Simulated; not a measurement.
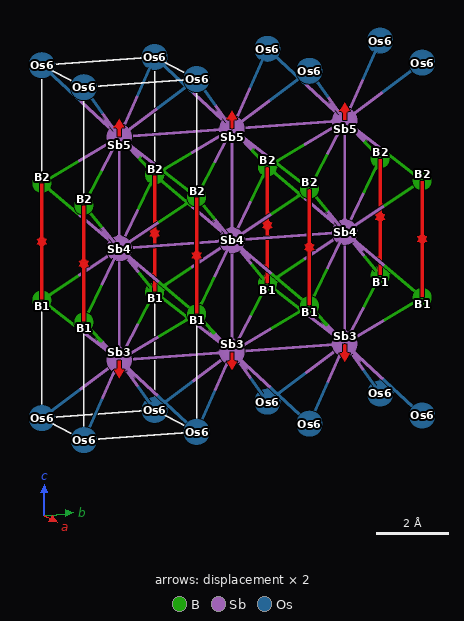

A relaxation of crystalline B2Sb3Os (a generated structure, set up in P4/mmm) (coarse preliminary run). The starting structure is drawn; red arrows show the displacements (the part carried along by the change of the cell is left out), magnified 2 times.

A ball-and-stick model of the cell of the calculation, repeated 1 × 3 × 1 with one cell outlined, seen slightly off an axis.

The calculation used DFT PBE, scalar-relativistic, plane waves, PAW. (plane-wave cutoff 420 eV; k-point mesh 6 × 6 × 2; occupations gaussian; smearing width 0.1 eV; no spin polarisation; cell and atoms relaxed; force threshold 0.04 eV/Å; at most 70 steps)

**Atoms of which element are displaced furthest, and by how much?**

Boron: up to 0.94 Å, against 0.29 Å for antimony.

**Describe the change and its energy.**

The energy falls by 1.836 eV per cell of the calculation in 13 accepted moves (16 points after the start). Largest force component: 1.2 eV/Å at the start, 0.016 eV/Å at the end. Pressure: −10.11 GPa at the start and 0.07 GPa at the end. The line search rejected the trial steps at points 10, 11 of the run, counted from 0. At 1 point the geometry stayed and the basis and grid were re-selected for the new cell (energy shift of 2.8 meV per cell of the calculation at most each time). The largest moves relative to the cell, 0.94 Å, are those of B1 and B2. B2 goes along −c. Largest moves by element: B 0.94 Å, Sb 0.29 Å. Os stays in place. The volume changes by +1.6 %, with a = b 3.359 → 3.270 Å (−2.7 %), c 10.043 → 10.764 Å (+7.2 %). Near-neighbour distances that change, for instance: B1–B2 3.329 → 1.681 Å, B1–Sb3 2.815 → 3.670 Å, Sb3–Sb4 3.176 → 3.691 Å, B1–Sb4 2.900 → 2.460 Å. New near contacts form: B1–B2 (3.33 → 1.68 Å). The space group stays P4/mmm (No. 123).

The PBE cell relaxation behind this (6 atoms in its input) took 78 s (wall time) on one thread of Arm Neoverse V2, with a peak memory of 0.41 GiB. Launch command: `dft run input.yaml --threads 1 --pin off --max-ram 2560MiB --backend cpu --events-out ev --progress --plain --runs-dir out`. The host was shared with other jobs. The program was a development build.
